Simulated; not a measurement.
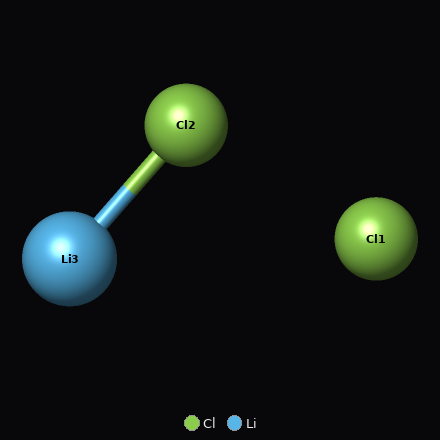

The system is Cl + ClLi, spin multiplicity 2; the picture shows the reference structure. Coordinates scanned: (1) distance Cl1–Cl2; (2) distance Cl2–Li3. Nothing is relaxed (the angle Cl1–Cl2–Li3 is fixed at 100 degrees). Grid: 17 × 17 points. Points are written as (first, second). Energies: kcal/mol, counted from the lowest grid point. Computed with UKS PBE0-D4/def2-SVPD.

Its coordinates:

```csv
atom,x (Å),y (Å),z (Å)
Cl,-2.5790,0.0000,0.0000
Cl,0.0000,0.0000,0.0000
Li,0.3589,2.0356,0.0000
```

Range: distance Cl1–Cl2 from 1.632 to 3.632 Å; distance Cl2–Li3 from 1.840 to 3.840 Å.

What landscape does the calculation give?

Answer. The lowest grid point is at (2.579 Å, 2.067 Å). No other kind of well shows on this grid. The highest grid point, (1.632 Å, 1.840 Å), lies 168 kcal/mol above the lowest.

| distance Cl2–Li3 ↓, distance Cl1–Cl2 → | 1.686 | 1.859 | 2.073 | 2.315 | 2.579 | 2.861 | 3.159 | 3.471 |
| --- | --- | --- | --- | --- | --- | --- | --- | --- |
| 3.679 | 119 | 82 | 65 | 52 | 45 | 47 | 52 | 56 |
| 3.367 | 119 | 82 | 61 | 44 | 37 | 39 | 44 | 48 |
| 3.069 | 119 | 81 | 55 | 35 | 28 | 30 | 34 | 39 |
| 2.787 | 121 | 80 | 48 | 26 | 19 | 21 | 25 | 29 |
| 2.523 | 122 | 77 | 40 | 17 | 10 | 12 | 16 | 20 |
| 2.281 | 124 | 75 | 33 | 9 | 3 | 4 | 8 | 12 |
| 2.067 | 129 | 75 | 30 | 7 | 0 | 1 | 5 | 9 |
| 1.894 | 138 | 80 | 34 | 11 | 4 | 5 | 9 | 12 |

The table holds every second grid line.

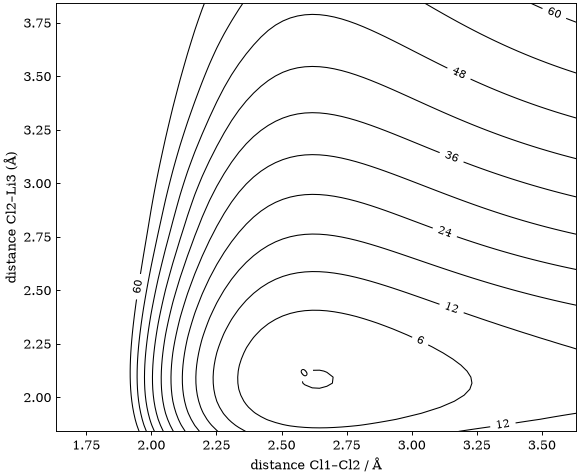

The picture shows contour lines labelled in kcal/mol (none above 60). Between grid points the surface is interpolated.

Each point was launched as `dft run input.yaml --threads 1 --pin off --max-ram 2560MiB --backend cpu --events-out ev --progress --plain --runs-dir out`. Time for the 289 points that were run: 22 min on 1 thread of Arm Neoverse V2, with other jobs on the host.
